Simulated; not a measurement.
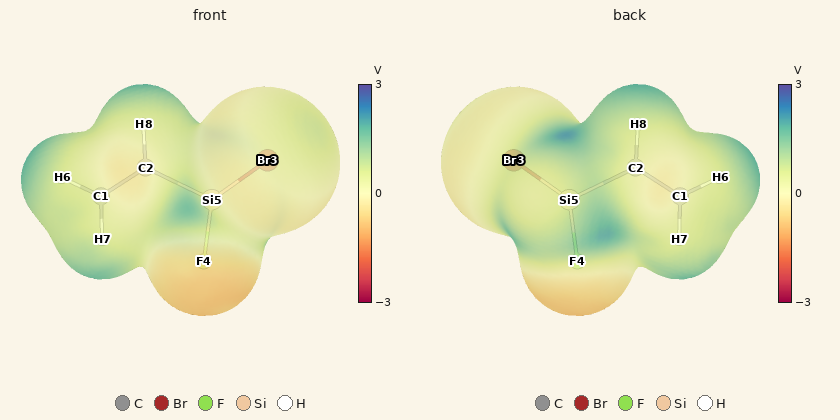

The picture shows: C2H3BrFSi (doublet). The molecular electrostatic potential painted on the density surface at 0.004 e/bohr³, seen from the front and from behind; red is negative and blue positive.

Geometry: PBE0-D3(BJ)/def2-SVP.

The calculation used an electronic-structure code, isolated molecule in a Gaussian basis; Kohn-Sham density functional theory, functional PBE0.

Input

```
crystal:
  periodic: [false, false, false]
  atoms:
    - {symbol: C, position_ang: [-0.341550, 1.268539, 2.363288]}
    - {symbol: C, position_ang: [0.796417, 1.540453, 1.709959]}
    - {symbol: Br, position_ang: [3.980511, 0.471631, 1.646666]}
    - {symbol: F, position_ang: [1.310969, -1.216568, 1.634696]}
    - {symbol: Si, position_ang: [1.862168, 0.188879, 1.021752]}
    - {symbol: H, position_ang: [-0.987446, 2.063892, 2.751081]}
    - {symbol: H, position_ang: [-0.666436, 0.238858, 2.545606]}
    - {symbol: H, position_ang: [1.095342, 2.580526, 1.532568]}
basis:
  gaussian:
    orbitals: def2-TZVPD
magnetization:
  spin_polarized: true
  initial_magnetization: 1
output: {forces: true, orbitals: {seedname: orbitals}}
hamiltonian:
  xc: pbe0
```

Command:

```sh
dft run input.yaml --threads 2 --pin off --max-ram 4350MiB --events-out events.jsonl --progress --plain --runs-dir runs
```

Q: Describe the electrostatic potential map.

A: The most negative region (about −0.9 V, or −21 kcal/mol for a unit charge) lies over F4, the most positive (about +2.0 V, or +46 kcal/mol for a unit charge) over Si5. Br3 shows a σ-hole: about +0.7 V, or +16 kcal/mol for a unit charge at the tip opposite its bond, against about −0.2 V on its flanks.

Q: What dipole moment does the calculation give?

A: Its dipole moment is 2.18 D.

The run behind this (8 atoms in its input) took 19 s of wall time on 2 threads of Arm Neoverse V2. The host was shared, and the program was a development build.
